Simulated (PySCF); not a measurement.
# One shape, several levels: SiH2 (SMILES [H][Si][H])

We compute a comparison of 6 runs (wB97X-V/SBKJC, BCCD(T)/SBKJC, CCSDT/SBKJC, CCSD(T)/SBKJC, UCCSD(T)/SBKJC, FCI/SBKJC) of SiH2. Input form: a Python script.

The calculation is run with PySCF 2.14.0.

9 further runs of the same task are left out: 9 set aside as unsound or not needed.

**1. The molecule**

The species is SiH2 (3 atoms), meant as a singlet with charge 0. As SMILES, `[H][Si][H]`. The Si1–H3 distance was set to 1.782 Å, away from the relaxed value.

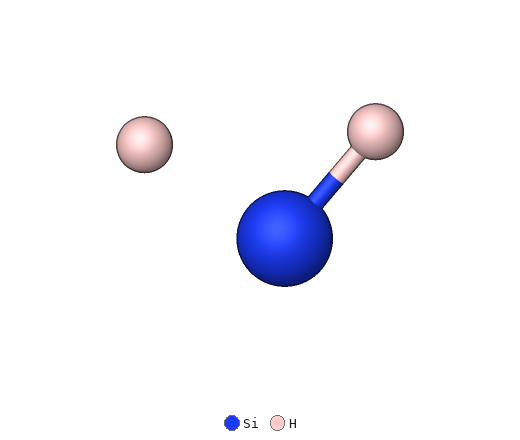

The structure, seen from a chosen angle (silicon blue, hydrogen pink).

**2. The energy at wB97X-V/SBKJC (core potential) (run 1)**

run.py reads:

```python
from pyscf import gto, dft

mol = gto.M(
    atom='''
Si       0.229381      -0.015427      -0.850522
H        1.334391      -0.027277       0.142588
H       -1.115450       0.028170       0.318290
''',
    max_memory=1860,
    basis='sbkjc',
    ecp={'Si': 'sbkjc'},
    verbose=3,
)

calc0 = dft.RKS(mol)
calc0.xc = 'wb97x-v'
calc0.grids.level = 5
calc0.nlcgrids.level = 1
calc0.conv_tol = 1e-10
calc0.kernel()
if not calc0.converged:
    calc0 = calc0.newton().run(calc0.mo_coeff, calc0.mo_occ)

e_tot = calc0.e_tot
print(f'total energy: {e_tot:.8f} hartree')
```

The run is started by

```bash
$ OMP_NUM_THREADS=1 python run.py
```

Standard output:

```text
converged SCF energy = -4.93730126696323
total energy: -4.93730127 hartree
```

It took 4.8 s on 1 thread of Arm Neoverse V2, shared host; peak memory 0.15 GiB.

**3. The energy at BCCD(T)/SBKJC (core potential) (run 2)**

input.py reads:

```python
from pyscf import gto, cc
from pyscf.cc.bccd import bccd_kernel_

system = gto.M(
    atom='Si 0.229381 -0.015427 -0.850522; H 1.334391 -0.027277 0.142588; H -1.115450 0.028170 0.318290',
    max_memory=1860,
    ecp={'Si': 'sbkjc'},
    basis='sbkjc',
    verbose=3,
)

calc0 = system.RHF()
calc0.conv_tol = 1e-10
calc0.kernel()
if not calc0.converged:
    calc0 = calc0.newton().run(calc0.mo_coeff, calc0.mo_occ)

mycc = cc.CCSD(calc0).run()
mycc = bccd_kernel_(mycc, diis=True)
e_t = mycc.ccsd_t()
e_final = mycc.e_tot + e_t
print('Final energy', e_final)
```

The run is started by

```bash
$ OMP_NUM_THREADS=1 python input.py
```

Standard output:

```text
converged SCF energy = -4.78583867302435
E(CCSD) = -4.849354380115219  E_corr = -0.06351570709086707
BCCD loop starts.

******** <class 'pyscf.cc.ccsd.CCSD'> ********
CC2 = 0
CCSD nocc = 3, nmo = 12
max_cycle = 50
direct = 0
conv_tol = 1e-07
conv_tol_normt = 1e-05
diis_space = 6
diis_start_cycle = 0
diis_start_energy_diff = 1e+09
Init E_corr(CCSD) = -0.0634901628004457
cycle = 1  E_corr(CCSD) = -0.0650897522925781  dE = -0.00159958949  norm(t1,t2) = 0.0221472
cycle = 2  E_corr(CCSD) = -0.0649310000259876  dE = 0.000158752267  norm(t1,t2) = 0.00528961
cycle = 3  E_corr(CCSD) = -0.0647329575062158  dE = 0.00019804252  norm(t1,t2) = 0.00234564
cycle = 4  E_corr(CCSD) = -0.0646464522877484  dE = 8.65052185e-05  norm(t1,t2) = 0.000649218
cycle = 5  E_corr(CCSD) = -0.0646371639609772  dE = 9.28832677e-06  norm(t1,t2) = 0.000160996
cycle = 6  E_corr(CCSD) = -0.0646384674023811  dE = -1.3034414e-06  norm(t1,t2) = 4.94559e-05
cycle = 7  E_corr(CCSD) = -0.0646387484245259  dE = -2.81022145e-07  norm(t1,t2) = 1.20663e-05
cycle = 8  E_corr(CCSD) = -0.0646388984908715  dE = -1.50066346e-07  norm(t1,t2) = 3.51564e-06
cycle = 9  E_corr(CCSD) = -0.0646389503966202  dE = -5.19057487e-08  norm(t1,t2) = 1.30915e-06
CCSD converged
E(CCSD) = -4.849369609215549  E_corr = -0.0646389503966202
BCC iter:    0  E:      -4.849369609216  dE:   -1.523e-05  |t1|:    8.122e-04

******** <class 'pyscf.cc.ccsd.CCSD'> ********
CC2 = 0
CCSD nocc = 3, nmo = 12
max_cycle = 50
direct = 0
conv_tol = 1e-07
conv_tol_normt = 1e-05
diis_space = 6
diis_start_cycle = 0
diis_start_energy_diff = 1e+09
Init E_corr(CCSD) = -0.0646361333657449
cycle = 1  E_corr(CCSD) = -0.0646344193131676  dE = 1.71405258e-06  norm(t1,t2) = 0.000710926
cycle = 2  E_corr(CCSD) = -0.0646324901589673  dE = 1.9291542e-06  norm(t1,t2) = 0.000135492
cycle = 3  E_corr(CCSD) = -0.064633148914656  dE = -6.58755689e-07  norm(t1,t2) = 4.47883e-05
cycle = 4  E_corr(CCSD) = -0.0646337428399663  dE = -5.9392531e-07  norm(t1,t2) = 8.12581e-06
cycle = 5  E_corr(CCSD) = -0.0646338380380747  dE = -9.51981085e-08  norm(t1,t2) = 1.44809e-06
CCSD converged
E(CCSD) = -4.849370517969619  E_corr = -0.06463383803807474
BCC iter:    1  E:      -4.849370517970  dE:   -9.088e-07  |t1|:    9.592e-05

******** <class 'pyscf.cc.ccsd.CCSD'> ********
CC2 = 0
CCSD nocc = 3, nmo = 12
max_cycle = 50
direct = 0
conv_tol = 1e-07
conv_tol_normt = 1e-05
diis_space = 6
diis_start_cycle = 0
diis_start_energy_diff = 1e+09
Init E_corr(CCSD) = -0.0646344730580711
cycle = 1  E_corr(CCSD) = -0.0646351850197626  dE = -7.11961692e-07  norm(t1,t2) = 8.20334e-05
cycle = 2  E_corr(CCSD) = -0.0646353755150473  dE = -1.90495285e-07  norm(t1,t2) = 1.47322e-05
cycle = 3  E_corr(CCSD) = -0.0646352810797522  dE = 9.4435295e-08  norm(t1,t2) = 4.6095e-06
CCSD converged
E(CCSD) = -4.849370608535663  E_corr = -0.06463528107975225
BCC iter:    2  E:      -4.849370608536  dE:   -9.057e-08  |t1|:    5.739e-06
CCSD(T) correction = -0.000464246423532768
Final energy -4.849834854959195
```

Run time: 0.68 s. Hardware: 1 thread of Arm Neoverse V2, shared host; peak memory 0.13 GiB.

Runs 3 to 5 aren't shown in full; the table further down has their settings and results.

**4. A single-point energy at FCI/SBKJC (core potential) (run 6)**

calc.py reads:

```python
from pyscf import gto, mcscf
from pyscf import fci

mol = gto.M(
    atom='''
Si     0.433467    -0.029153    -1.607254
H      2.521634    -0.051546     0.269452
H     -2.107895     0.053234     0.601481
''',
    verbose=3,
    charge=0,
    basis='sbkjc',
    unit='bohr',
    max_memory=1860,
    ecp={'Si': 'sbkjc'},
)

mf = mol.RHF()
mf.conv_tol = 1e-10
mf.kernel()
if not mf.converged:
    mf = mf.newton().run(mf.mo_coeff, mf.mo_occ)

cas = mcscf.CASCI(mf, mf.mo_coeff.shape[-1] - 0, (mol.nelec[0] - 0, mol.nelec[1] - 0))  # full CI above the frozen core
cas.fcisolver = fci.direct_spin0.FCI(mol)  # even spin states alone
cas.kernel()
print('<S^2> = %.4f' % cas.fcisolver.spin_square(cas.ci, cas.ncas, cas.nelecas)[0])
e_tot = cas.e_tot
print('E(%s) = %.9f' % ('FCI', e_tot))
```

The run is started by

```bash
$ OMP_NUM_THREADS=1 python calc.py
```

Standard output:

```text
converged SCF energy = -4.7858386830958
CASCI E = -4.85008904128388  E(CI) = -7.67778594703192  S^2 = 0.0000000
<S^2> = 0.0000
E(FCI) = -4.850089041
```

Run time: 0.94 s. Hardware: 1 thread of Arm Neoverse V2, shared host; peak memory 0.13 GiB.

**5. All runs side by side**

```tsv
run	level	integration grid	nlc grid	energy (Eh)	dipole moment (D) of the reference	HOMO energy (eV)	LUMO energy (eV)	wall time
1	wB97X-V/SBKJC (core potential)	5	1	-4.937301	1.20	-8.85	-1.17	4.8 s
2	BCCD(T)/SBKJC (core potential)	–	–	-4.849835	–	–	–	0.68 s
3	CCSDT/SBKJC (core potential)	–	–	-4.850009	1.13	-8.97	-0.16	0.62 s
4	CCSD(T)/SBKJC (core potential)	–	–	-4.849828	1.13	-8.97	-0.16	0.6 s
5	UCCSD(T)/SBKJC (core potential)	–	–	-4.849787	0.85	-9.24	0.12	0.66 s
6	FCI/SBKJC (core potential)	–	–	-4.850089	1.13	-8.97	-0.16	0.94 s
```

**6. Results**

```
                                    quantity        value
                         run 6: total energy  -4.85009 Eh
 run 6: dipole moment (Hartree–Fock density)       1.13 D
  run 6: HOMO energy (Hartree–Fock orbitals)     -8.97 eV
  run 6: LUMO energy (Hartree–Fock orbitals)     -0.16 eV
run 6: HOMO–LUMO gap (Hartree–Fock orbitals)      8.81 eV
                   run 6: correlation energy    -64.3 mEh
```

What this shows: Against full CI in this basis: BCCD(T) +0.3 mEh; CCSDT +0.1 mEh; CCSD(T) +0.3 mEh; UCCSD(T) +0.3 mEh. Spin contamination of the reference: run 5 ⟨S²⟩ = 0.31. All runs together took 8.3 s, the longest 4.8 s.
